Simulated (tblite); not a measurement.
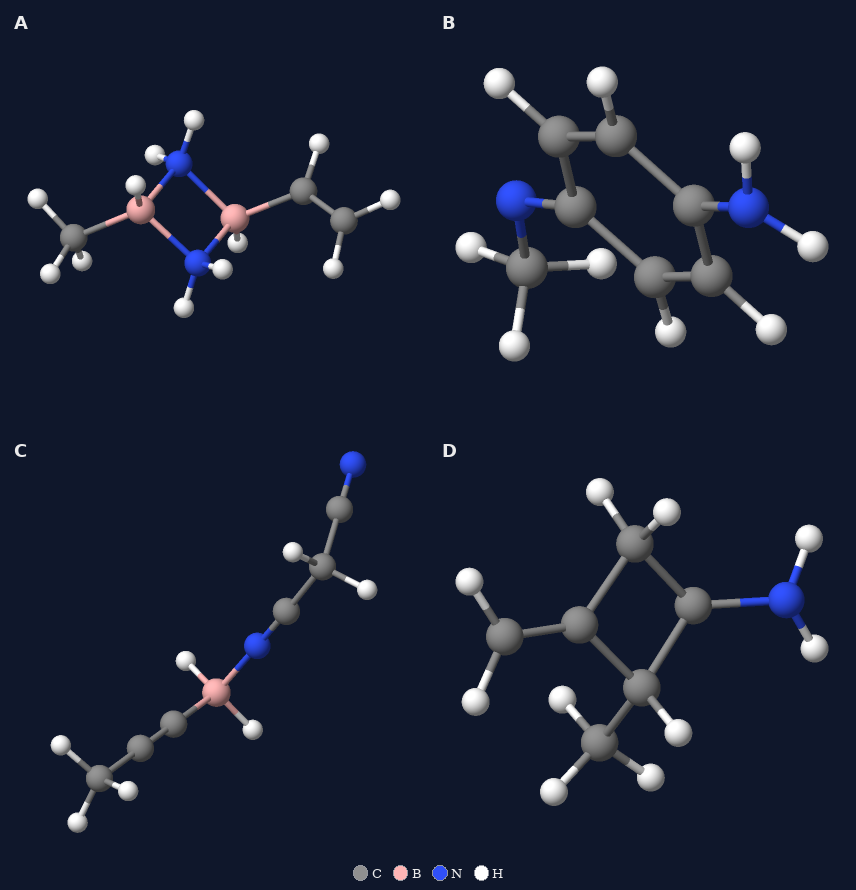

The picture comes from a calculation with tblite.

```xyz
19
charge 0, multiplicity 1
C    -2.8731    0.5621    0.7098
C    -2.0557   -0.4617    0.5194
B    -0.7284   -0.4782   -0.3634
N     0.0203    0.9167   -0.3884
B     1.2505    0.2300    0.3479
C     2.5418    0.1416   -0.6160
N     0.4807   -1.1618    0.4130
H    -3.7686    0.5003    1.3104
H    -2.6966    1.5279    0.2584
H    -2.3300   -1.3991    0.9976
H    -0.8704   -0.9378   -1.4521
H     0.2258    1.2823   -1.3090
H    -0.4461    1.6396    0.1445
H     1.4400    0.6876    1.4282
H     3.3142   -0.5030   -0.1999
H     2.2921   -0.2514   -1.6012
H     3.0016    1.1166   -0.7661
H     0.9379   -1.9189   -0.0788
H     0.2542   -1.4835    1.3452
```

> Which picture belongs to the input above?

A. The file holds C3H12B2N2, `C=C[B@H-]1[NH2+][B@H-](C)[NH2+]1`.

Run times: 4 timed runs behind this (inputs of 16 to 19 atoms) took 0.43 to 0.56 s of wall time each, on one thread of Arm Neoverse V1 or Arm Neoverse V2. The hosts were shared with other jobs, which can slow a run.
